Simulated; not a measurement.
# Resistance of the fcc Pt(111) / fcc Ir(111) interface, part 2 of 3

How much resistance does one fcc Pt(111) / fcc Ir(111) interface add to a current across the layers?

unnamed code; plane-wave DFT, PBE, PAW files; ballistic transport by layer matching (Landauer), zero bias; PAW set soft_1 (the session's first sound run).

So far, transmission per spin nearest the Fermi level: step 2 (transmission: PBE) 0.946.

## 6. Transmission: LDA

The functional changes to LDA at the same atoms, which shifts d bands against the Fermi level. To save time only the energies from -0.06 to 0.06 eV are solved. The mesh is 52×52 and the cutoff, the files' own for this level, 420 eV.

This step: plane-wave DFT, LDA, PAW files; ballistic transport by layer matching (Landauer), zero bias; PAW set soft_1.

input.yaml

```yaml
crystal:
  lattice:
    - [2.7439985751, 0.0, 0.0]
    - [-1.3719992875, 2.376372474, 0.0]
    - [0.0, 0.0, 40.3420154922]
  atoms:
    - { symbol: Pt, position: [0.0, 0.0, 0.0247880526] }
    - { symbol: Pt, position: [0.3333333333, 0.6666666667, 0.0821125622] }
    - { symbol: Pt, position: [0.6666666667, 0.3333333333, 0.1394370719] }
    - { symbol: Pt, position: [0.0, 0.0, 0.1967615816] }
    - { symbol: Pt, position: [0.3333333333, 0.6666666667, 0.2540860913] }
    - { symbol: Pt, position: [0.6666666667, 0.3333333333, 0.3114106009] }
    - { symbol: Pt, position: [0.0, 0.0, 0.3687351106] }
    - { symbol: Pt, position: [0.3333333333, 0.6666666667, 0.4260596203] }
    - { symbol: Pt, position: [0.6666666667, 0.3333333333, 0.48338413] }
    - { symbol: Ir, position: [0.0, 0.0, 0.5389396855] }
    - { symbol: Ir, position: [0.3333333333, 0.6666666667, 0.5927262869] }
    - { symbol: Ir, position: [0.6666666667, 0.3333333333, 0.6465128884] }
    - { symbol: Ir, position: [0.0, 0.0, 0.7002994898] }
    - { symbol: Ir, position: [0.3333333333, 0.6666666667, 0.7540860913] }
    - { symbol: Ir, position: [0.6666666667, 0.3333333333, 0.8078726927] }
    - { symbol: Ir, position: [0.0, 0.0, 0.8616592941] }
    - { symbol: Ir, position: [0.3333333333, 0.6666666667, 0.9154458956] }
    - { symbol: Ir, position: [0.6666666667, 0.3333333333, 0.969232497] }
kpoints:
  mp_grid: { grid: [16, 16, 1] }
hamiltonian:
  xc: lda
  pseudopotentials: { kind: paw, paw: { folder: soft_1 }, xc_functional: pbe }
scf:
  occupations: { method: fermi_dirac, width: 0.1 }
output:
  transmission:
    leads: [[3, 4], [12, 13]]
    kmesh: [52, 52]
    e_range: [-0.06, 0.06]
    de: 0.04
  write_potential: true
  write_density: true
  volumetric_format: npy
```

Run with:

```
$ dft run input.yaml --threads 4 --pin off --max-ram 15360MiB --backend cpu --events-out ev --progress --plain --runs-dir out
```

Numbers of over 12 decimals in the logs are rounded to 6 here.

The log of the run:

```text
[...]
Crystal: 18 atoms, lattice volume = 263.061 Å³
Basis set: ecut = 420 eV, 5169 PW (Γ)
Bands: 189, of which v1, the nominal top of the filled ones, is band 158 counted from 1 (157 counted from 0)
Symmetry: 12 space group operations
[...]
k-points: 30 of 256
[...]
SCF iter   1: F=—  HF=-215218.884006 eV  |F-HF|=—  |Δ(HF+E_count)|=         —  Δρ=1.97e-1  dr2=7.50e3  ethr=3.10e-3  ⟨swp⟩=5.1  Hψ=18185  notcnv=0  defer=157
[...]
SCF iter  12: F=-215197.496456 eV  HF=-215197.496456 eV  |F-HF|=8.56e-9  |Δ(HF+E_count)|=  8.44e-10  Δρ=2.97e-7  dr2=8.60e-9  ethr=3.17e-11  ⟨swp⟩=1.1  Hψ=5793  notcnv=0
SCF 1 converged in 12 iterations: F = -215197.496456 eV  dr2 = 8.60e-9
[...]
transmission: 1008 of 10080 steps passed
transmission: 2016 of 10080 steps passed
[...]
transmission: 10080 of 10080 steps passed
SCF converged after 12 iterations
Free energy (F): -215197.496456 eV
[...]
Internal energy: -215196.723498 eV  (E = F + TS)
E sigma→0 (E₀):  -215197.109977 eV
Entropy (-TS):   -0.772958 eV (-42.942 meV/atom)
Fermi energy:    24.203069 eV
[...]
--- Band table (eV; the first three rows and the last of 30) ---
  k-point 0: bands = [... 154 lower, 22.8419, 22.9315, 22.9315, 23.0196, 23.0196, 23.0334, 23.0461, 23.0926, ... 27 higher]
  k-point 1: bands = [... 154 lower, 22.8048, 22.8445, 22.9019, 22.9175, 22.9937, 23.0163, 23.0613, 23.1082, ... 27 higher]
  k-point 2: bands = [... 154 lower, 22.7371, 22.7684, 22.8769, 22.9773, 22.9810, 23.0852, 23.1510, 23.2685, ... 27 higher]
  k-point 29: bands = [... 154 lower, 24.3447, 24.5374, 24.5688, 24.5857, 24.7681, 24.7760, 24.7796, 25.0038, ... 27 higher]
--- Transmission ---
  basis      : 55 plane waves across, 40 finite elements along
  points     : 252, standing for a mesh of 52 x 52
[...]
channels       : 1.634985e0 a spin
[...]
slowest decay  : 0.0599 /Å at (0.3462, 0.2885)
[...]
channels       : 1.607249e0 a spin
[...]
slowest decay  : 0.0127 /Å at (0.3462, 0.3077)
  junction   : crystal 0 to crystal 1, 10.71 to 28.64 Å
    transmission   : 9.612880e-1 a spin
[...]
```

The job ended after 1.7 min (4 threads of Arm Neoverse V1, shared host; peak memory 1.8 GiB; 5.7 min of CPU time).

Numbers from this step:

| Quantity | Value |
| --- | --- |
| free energy | -215197.4965 eV |
| energy at zero smearing | -215197.1100 eV |
| Fermi energy | 24.20 eV |
| step of the lead's potential | 3 meV |

Per spin. Table of transmission, zone mean by energy, zero at the Fermi level:

```csv
energy (eV),"transmission, zone mean"
-0.0600,1.01
-0.0200,0.961
0.0200,0.922
0.0600,0.880
```

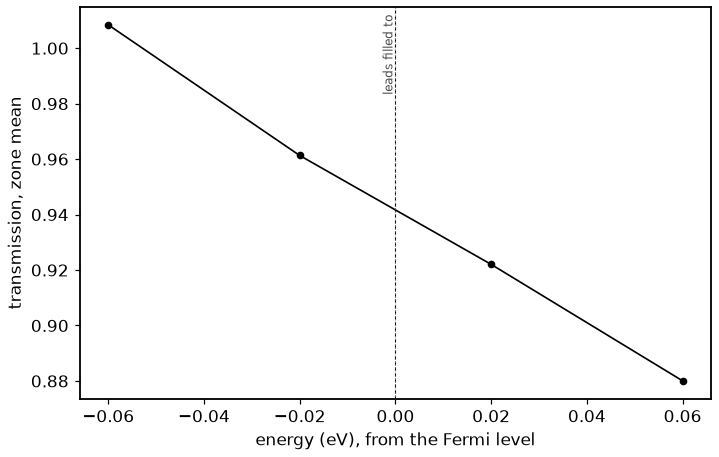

Transmission, zone mean, plotted against energy.

Over the solved energies the transmission per spin lies between 0.880 and 1.01, out of 1.57 channels of the lead on average (up to 1.76).

## 7. Resistance: LDA

This step: plane-wave DFT, LDA, PAW files; ballistic transport by layer matching (Landauer), zero bias; specific resistance of one interface, 1/T less the mean of the leads' 1/N; PAW set soft_1.

This step gave:

| Quantity | Value |
| --- | --- |
| area resistance | 0.3620 fΩ m² |
| T over the leads' mean channel count | 0.5943 |
| twice the interface resistance (2AR, or 2AR* for magnets) | 0.7241 fΩ m² |

Twice the interface resistance is 0.724 fΩ m² here, against 0.732 in the first run; 59.4 % of the two leads' mean channel count pass, 59.4 % before.

## 8. Transmission: r2SCAN, cutoff 500 eV

The same with r2SCAN, the dearer rung. To save time only the energies from -0.06 to 0.06 eV are solved. The mesh is 52×52 and the cutoff, the files' own for this level, 500 eV.

This step: plane-wave DFT, r2SCAN, PAW files; ballistic transport by layer matching (Landauer), zero bias; PAW set soft_1.

Changes to input.yaml since step 6:

```diff
@@ -27,4 +27,4 @@
 hamiltonian:
-  xc: lda
-  pseudopotentials: { kind: paw, paw: { folder: soft_1 }, xc_functional: pbe }
+  xc: r2scan
+  pseudopotentials: { kind: paw, paw: { folder: soft_1 } }
 scf:
```

The log of the run:

```text
[...]
Crystal: 18 atoms, lattice volume = 263.061 Å³
Basis set: ecut = 500 eV, 6495 PW (Γ), exchange–correlation on 96×96×1200 points (64 copies of the dense FFT grid, shifted against one another)
Bands: 189, of which v1, the nominal top of the filled ones, is band 158 counted from 1 (157 counted from 0)
Symmetry: 12 space group operations
[...]
k-points: 30 of 256
[...]
SCF iter   1: F=—  HF=-220409.777812 eV  |F-HF|=—  |Δ(HF+E_count)|=         —  Δρ=1.77e-1  dr2=6.51e3  dr2_τ=1.20e1  ethr=3.10e-3  ⟨swp⟩=5.5  Hψ=18636  notcnv=0  defer=129
[...]
SCF iter  19: F=-220394.755282 eV  HF=-220394.755282 eV  |F-HF|=1.26e-8  |Δ(HF+E_count)|=  5.82e-11  Δρ=7.09e-7  dr2=1.35e-8  dr2_τ=4.79e-10  ethr=3.17e-11  ⟨swp⟩=1.9  Hψ=6213  notcnv=0
SCF 1 converged in 19 iterations: F = -220394.755282 eV  dr2 = 1.35e-8
[...]
transmission: 1008 of 10080 steps passed
transmission: 2016 of 10080 steps passed
[...]
transmission: 10080 of 10080 steps passed
SCF converged after 19 iterations
Free energy (F): -220394.755282 eV
[...]
Internal energy: -220394.019790 eV  (E = F + TS)
E sigma→0 (E₀):  -220394.387536 eV
Entropy (-TS):   -0.735492 eV (-40.861 meV/atom)
Fermi energy:    24.306093 eV
[...]
--- Band table (eV; the first three rows and the last of 30) ---
  k-point 0: bands = [... 154 lower, 22.8499, 22.9305, 22.9305, 23.0187, 23.0187, 23.1252, 23.1252, 23.2420, ... 27 higher]
  k-point 1: bands = [... 154 lower, 22.8028, 22.8415, 22.9341, 23.0024, 23.0194, 23.0361, 23.0838, 23.1119, ... 27 higher]
  k-point 2: bands = [... 154 lower, 22.7315, 22.7601, 22.9120, 22.9858, 22.9900, 23.1570, 23.1666, 23.2965, ... 27 higher]
  k-point 29: bands = [... 154 lower, 24.4935, 24.6971, 24.7253, 24.7429, 24.9308, 24.9396, 24.9509, 25.1856, ... 27 higher]
--- Transmission ---
  basis      : 61 plane waves across, 40 finite elements along
  points     : 252, standing for a mesh of 52 x 52
[...]
channels       : 1.531065e0 a spin
[...]
slowest decay  : 0.0381 /Å at (0.3269, 0.3077)
[...]
channels       : 1.576183e0 a spin
[...]
slowest decay  : 0.0431 /Å at (0.3846, 0.2115)
  junction   : crystal 0 to crystal 1, 10.71 to 28.64 Å
    transmission   : 9.266599e-1 a spin
[...]
```

Wall time 3 min (4 threads); peak memory 2.7 GiB.

This step gave:

| Property | Result |
| --- | --- |
| free energy | -220394.7553 eV |
| energy at zero smearing | -220394.3875 eV |
| Fermi energy | 24.31 eV |
| step of the lead's potential | 3.1 meV |
| step of the upper lead's potential | 2 meV |

Per spin. The transmission, zone mean by energy, zero at the Fermi level:

```csv
energy (eV),"transmission, zone mean"
-0.0600,0.960
-0.0200,0.927
0.0200,0.907
0.0600,0.875
```

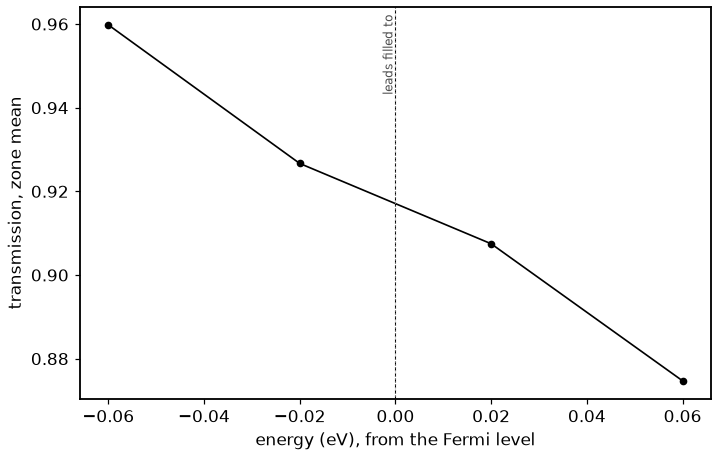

Transmission, zone mean, plotted against energy.

Over the solved energies the transmission per spin lies between 0.875 and 0.960, out of 1.50 channels of the lead on average (up to 1.67).

## 9. Resistance: r2SCAN

This step: plane-wave DFT, r2SCAN, PAW files; ballistic transport by layer matching (Landauer), zero bias; specific resistance of one interface, 1/T less the mean of the leads' 1/N; PAW set soft_1.

This step gave:

```yaml
area_resistance: 0.3706 fΩ m²
t_over_the_leads_mean_channel_count: 0.5957
twice_the_interface_resistance_2ar_or_2ar_star_for_magnets: 0.7411 fΩ m²
```

Twice the interface resistance is 0.741 fΩ m² here, against 0.732 in the first run; 59.6 % of the two leads' mean channel count pass, 59.4 % before.

## 10. Transmission: PBE on the lower metal's lattice, k-mesh 15×15×1, in plane spacing 2.7731 Å

The common lattice is now the lower metal's own, which puts all the misfit on the upper one. To save time only the energies from -0.06 to 0.06 eV are solved. The mesh is 50×50 and the cutoff, the files' own for this level, 420 eV.

This step: plane-wave DFT, PBE, PAW files; ballistic transport by layer matching (Landauer), zero bias; PAW set soft_1.

The cell differs from the one that the last finished run ended in (a 2.744 → 2.773 Å, b 2.744 → 2.773 Å, c 40.342 → 39.499 Å).

input.yaml

```yaml
crystal:
  lattice:
    - [2.7731313745, 0.0, 0.0]
    - [-1.3865656872, 2.4016022183, 0.0]
    - [0.0, 0.0, 39.4988513385]
  atoms:
    - { symbol: Pt, position: [0.0, 0.0, 0.0253171919] }
    - { symbol: Pt, position: [0.3333333333, 0.6666666667, 0.0826417016] }
    - { symbol: Pt, position: [0.6666666667, 0.3333333333, 0.1399662113] }
    - { symbol: Pt, position: [0.0, 0.0, 0.1972907209] }
    - { symbol: Pt, position: [0.3333333333, 0.6666666667, 0.2546152306] }
    - { symbol: Pt, position: [0.6666666667, 0.3333333333, 0.3119397403] }
    - { symbol: Pt, position: [0.0, 0.0, 0.36926425] }
    - { symbol: Pt, position: [0.3333333333, 0.6666666667, 0.4265887596] }
    - { symbol: Pt, position: [0.6666666667, 0.3333333333, 0.4839132693] }
    - { symbol: Ir, position: [0.0, 0.0, 0.5394688249] }
    - { symbol: Ir, position: [0.3333333333, 0.6666666667, 0.5932554263] }
    - { symbol: Ir, position: [0.6666666667, 0.3333333333, 0.6470420277] }
    - { symbol: Ir, position: [0.0, 0.0, 0.7008286292] }
    - { symbol: Ir, position: [0.3333333333, 0.6666666667, 0.7546152306] }
    - { symbol: Ir, position: [0.6666666667, 0.3333333333, 0.8084018321] }
    - { symbol: Ir, position: [0.0, 0.0, 0.8621884335] }
    - { symbol: Ir, position: [0.3333333333, 0.6666666667, 0.9159750349] }
    - { symbol: Ir, position: [0.6666666667, 0.3333333333, 0.9697616364] }
kpoints:
  mp_grid: { grid: [15, 15, 1] }
hamiltonian:
  xc: pbe
  pseudopotentials: { kind: paw, paw: { folder: soft_1 } }
scf:
  occupations: { method: fermi_dirac, width: 0.1 }
output:
  transmission:
    leads: [[3, 4], [12, 13]]
    kmesh: [50, 50]
    e_range: [-0.06, 0.06]
    de: 0.04
  write_potential: true
  write_density: true
  volumetric_format: npy
```

The log of the run:

```text
[...]
Crystal: 18 atoms, lattice volume = 263.061 Å³
Basis set: ecut = 420 eV, 5161 PW (Γ)
Bands: 189, of which v1, the nominal top of the filled ones, is band 158 counted from 1 (157 counted from 0)
Symmetry: 12 space group operations
[...]
k-points: 27 of 225
[...]
SCF iter   1: F=—  HF=-220173.523820 eV  |F-HF|=—  |Δ(HF+E_count)|=         —  Δρ=1.93e-1  dr2=7.10e3  ethr=3.10e-3  ⟨swp⟩=5.3  Hψ=16308  notcnv=0  defer=131
[...]
SCF iter  11: F=-220153.430027 eV  HF=-220153.430028 eV  |F-HF|=6.42e-8  |Δ(HF+E_count)|=   4.66e-9  Δρ=1.09e-6  dr2=6.58e-8  ethr=3.17e-11  ⟨swp⟩=9.2  Hψ=14229  notcnv=0
SCF 1 converged in 11 iterations: F = -220153.430027 eV  dr2 = 6.58e-8
[...]
transmission: 913 of 9126 steps passed
transmission: 1826 of 9126 steps passed
[...]
transmission: 9126 of 9126 steps passed
SCF converged after 11 iterations
Free energy (F): -220153.430027 eV
[...]
Internal energy: -220152.674296 eV  (E = F + TS)
E sigma→0 (E₀):  -220153.052162 eV
Entropy (-TS):   -0.755732 eV (-41.985 meV/atom)
Fermi energy:    24.568321 eV
[...]
--- Band table (eV; the first three rows and the last of 27) ---
  k-point 0: bands = [... 154 lower, 23.1321, 23.2974, 23.2974, 23.3383, 23.3383, 23.4137, 23.4137, 23.4560, ... 27 higher]
  k-point 1: bands = [... 154 lower, 23.1396, 23.1672, 23.1879, 23.3307, 23.3561, 23.4278, 23.4518, 23.4786, ... 27 higher]
  k-point 2: bands = [... 154 lower, 23.1170, 23.1241, 23.1442, 23.3304, 23.3675, 23.4551, 23.5307, 23.6391, ... 27 higher]
  k-point 26: bands = [... 154 lower, 24.7271, 24.7595, 24.9496, 24.9496, 24.9712, 25.1538, 25.1538, 25.1547, ... 27 higher]
--- Transmission ---
  basis      : 61 plane waves across, 39 finite elements along
  points     : 234, standing for a mesh of 50 x 50
[...]
channels       : 1.824800e0 a spin
[...]
slowest decay  : 0.0413 /Å at (0.3600, 0.2800)
[...]
channels       : 1.582400e0 a spin
[...]
slowest decay  : 0.0341 /Å at (0.4000, 0.1800)
  junction   : crystal 0 to crystal 1, 10.49 to 28.05 Å
    transmission   : 1.015795e0 a spin
[...]
```

Run time: 88 s. Hardware: 4 threads; peak memory 1.8 GiB; 5.2 min of CPU time.

Numbers from this step:

| Quantity | Value |
| --- | --- |
| free energy | -220153.4300 eV |
| energy at zero smearing | -220153.0522 eV |
| Fermi energy | 24.57 eV |
| cell area | 6.660 Å² |
| step of the lead's potential | 4.1 meV |
| step of the upper lead's potential | 2.6 meV |

Per spin. Table of transmission, zone mean by energy, zero at the Fermi level:

```csv
energy (eV),"transmission, zone mean"
-0.0600,1.04
-0.0200,1.02
0.0200,0.981
0.0600,0.933
```

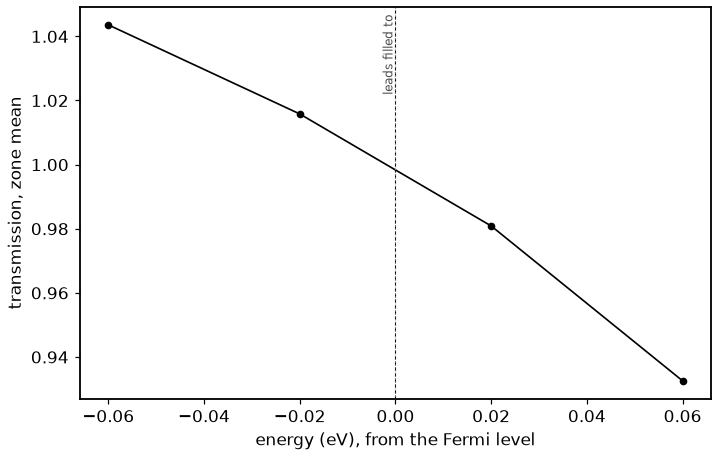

Transmission, zone mean, plotted against energy.

Over the solved energies the transmission per spin lies between 0.933 and 1.04, out of 1.73 channels of the lead on average (up to 1.88).

## 11. Resistance: PBE on the lower metal's lattice

This step: plane-wave DFT, PBE, PAW files; ballistic transport by layer matching (Landauer), zero bias; specific resistance of one interface, 1/T less the mean of the leads' 1/N; PAW set soft_1.

Numbers from this step:

* area resistance: 0.3496 fΩ m²
* T over the leads' mean channel count: 0.5952
* twice the interface resistance (2AR, or 2AR* for magnets): 0.6992 fΩ m²

Twice the interface resistance is 0.699 fΩ m² here, against 0.732 in the first run; 59.5 % of the two leads' mean channel count pass, 59.4 % before.

## 12. Transmission: PBE on the upper metal's lattice, in plane spacing 2.7149 Å, lattice of Ir

And the upper metal's lattice, which puts it on the lower one. To save time only the energies from -0.06 to 0.06 eV are solved. The mesh is 52×52 and the cutoff, the files' own for this level, 420 eV.

This step: plane-wave DFT, PBE, PAW files; ballistic transport by layer matching (Landauer), zero bias; PAW set soft_1.

The cell differs from the one that the last finished run ended in (a 2.773 → 2.715 Å, b 2.773 → 2.715 Å, c 39.499 → 41.212 Å).

input.yaml

```yaml
crystal:
  lattice:
    - [2.7148657757, 0.0, 0.0]
    - [-1.3574328878, 2.3511427296, 0.0]
    - [0.0, 0.0, 41.2124686139]
  atoms:
    - { symbol: Pt, position: [0.0, 0.0, 0.0242645013] }
    - { symbol: Pt, position: [0.3333333333, 0.6666666667, 0.081589011] }
    - { symbol: Pt, position: [0.6666666667, 0.3333333333, 0.1389135207] }
    - { symbol: Pt, position: [0.0, 0.0, 0.1962380304] }
    - { symbol: Pt, position: [0.3333333333, 0.6666666667, 0.25356254] }
    - { symbol: Pt, position: [0.6666666667, 0.3333333333, 0.3108870497] }
    - { symbol: Pt, position: [0.0, 0.0, 0.3682115594] }
    - { symbol: Pt, position: [0.3333333333, 0.6666666667, 0.4255360691] }
    - { symbol: Pt, position: [0.6666666667, 0.3333333333, 0.4828605787] }
    - { symbol: Ir, position: [0.0, 0.0, 0.5384161343] }
    - { symbol: Ir, position: [0.3333333333, 0.6666666667, 0.5922027357] }
    - { symbol: Ir, position: [0.6666666667, 0.3333333333, 0.6459893372] }
    - { symbol: Ir, position: [0.0, 0.0, 0.6997759386] }
    - { symbol: Ir, position: [0.3333333333, 0.6666666667, 0.75356254] }
    - { symbol: Ir, position: [0.6666666667, 0.3333333333, 0.8073491415] }
    - { symbol: Ir, position: [0.0, 0.0, 0.8611357429] }
    - { symbol: Ir, position: [0.3333333333, 0.6666666667, 0.9149223444] }
    - { symbol: Ir, position: [0.6666666667, 0.3333333333, 0.9687089458] }
kpoints:
  mp_grid: { grid: [16, 16, 1] }
hamiltonian:
  xc: pbe
  pseudopotentials: { kind: paw, paw: { folder: soft_1 } }
scf:
  occupations: { method: fermi_dirac, width: 0.1 }
output:
  transmission:
    leads: [[3, 4], [12, 13]]
    kmesh: [52, 52]
    e_range: [-0.06, 0.06]
    de: 0.04
  write_potential: true
  write_density: true
  volumetric_format: npy
```

The log of the run:

```text
[...]
Crystal: 18 atoms, lattice volume = 263.061 Å³
Basis set: ecut = 420 eV, 5183 PW (Γ)
Bands: 189, of which v1, the nominal top of the filled ones, is band 158 counted from 1 (157 counted from 0)
Symmetry: 12 space group operations
[...]
k-points: 30 of 256
[...]
SCF iter   1: F=—  HF=-220173.135490 eV  |F-HF|=—  |Δ(HF+E_count)|=         —  Δρ=1.92e-1  dr2=7.61e3  ethr=3.10e-3  ⟨swp⟩=5.1  Hψ=18012  notcnv=0  defer=146
[...]
SCF iter  12: F=-220153.706630 eV  HF=-220153.706630 eV  |F-HF|=6.34e-9  |Δ(HF+E_count)|=  7.86e-10  Δρ=2.85e-7  dr2=6.48e-9  ethr=3.17e-11  ⟨swp⟩=1.2  Hψ=5798  notcnv=0
SCF 1 converged in 12 iterations: F = -220153.706630 eV  dr2 = 6.48e-9
[...]
transmission: 1008 of 10080 steps passed
transmission: 2016 of 10080 steps passed
[...]
transmission: 10080 of 10080 steps passed
SCF converged after 12 iterations
Free energy (F): -220153.706630 eV
[...]
Internal energy: -220152.948710 eV  (E = F + TS)
E sigma→0 (E₀):  -220153.327670 eV
Entropy (-TS):   -0.757920 eV (-42.107 meV/atom)
Fermi energy:    24.565950 eV
[...]
--- Band table (eV; the first three rows and the last of 30) ---
  k-point 0: bands = [... 154 lower, 23.2808, 23.2812, 23.2812, 23.3587, 23.3587, 23.3727, 23.3727, 23.5743, ... 27 higher]
  k-point 1: bands = [... 154 lower, 23.1976, 23.2335, 23.2620, 23.3347, 23.3991, 23.4055, 23.4872, 23.4935, ... 27 higher]
  k-point 2: bands = [... 154 lower, 23.0800, 23.1356, 23.3122, 23.3384, 23.3744, 23.5153, 23.5270, 23.6659, ... 27 higher]
  k-point 29: bands = [... 154 lower, 24.6843, 24.8832, 24.9154, 24.9334, 25.1245, 25.1273, 25.1335, 25.3575, ... 27 higher]
--- Transmission ---
  basis      : 55 plane waves across, 40 finite elements along
  points     : 252, standing for a mesh of 52 x 52
[...]
channels       : 1.417899e0 a spin
[...]
slowest decay  : 0.0808 /Å at (0.3654, 0.2692)
[...]
channels       : 1.571746e0 a spin
[...]
slowest decay  : 0.0249 /Å at (0.3846, 0.2308)
  junction   : crystal 0 to crystal 1, 10.93 to 29.25 Å
    transmission   : 8.816782e-1 a spin
[...]
```

Run time: 87 s. Hardware: 4 threads; peak memory 1.8 GiB.

This step gave:

```yaml
free_energy: -220153.7066 eV
energy_at_zero_smearing: -220153.3277 eV
cell_area: 6.383 Å²
step_of_the_lead_s_potential: 2.2 meV
step_of_the_upper_lead_s_potential: 4.5 meV
```

Per spin. The transmission, zone mean by energy, zero at the Fermi level:

```csv
energy (eV),"transmission, zone mean"
-0.0600,0.912
-0.0200,0.882
0.0200,0.850
0.0600,0.827
```

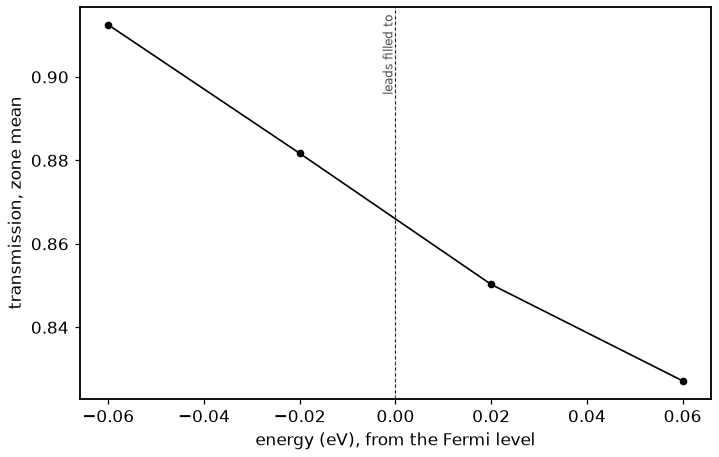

Transmission, zone mean, plotted against energy.

Over the solved energies the transmission per spin lies between 0.827 and 0.912, out of 1.34 channels of the lead on average (up to 1.52).

[end of part 2 of 3]

[Logs are printed without paths, hosts, clocks, repeated set-up lines and the standing remarks that a program may print on its own settings, such as how far it seeks lower states.]

[Hosts, paths, dates, database ids (printed as entryN), source tags and the programs' standing remarks are cut or masked in the printed files.]
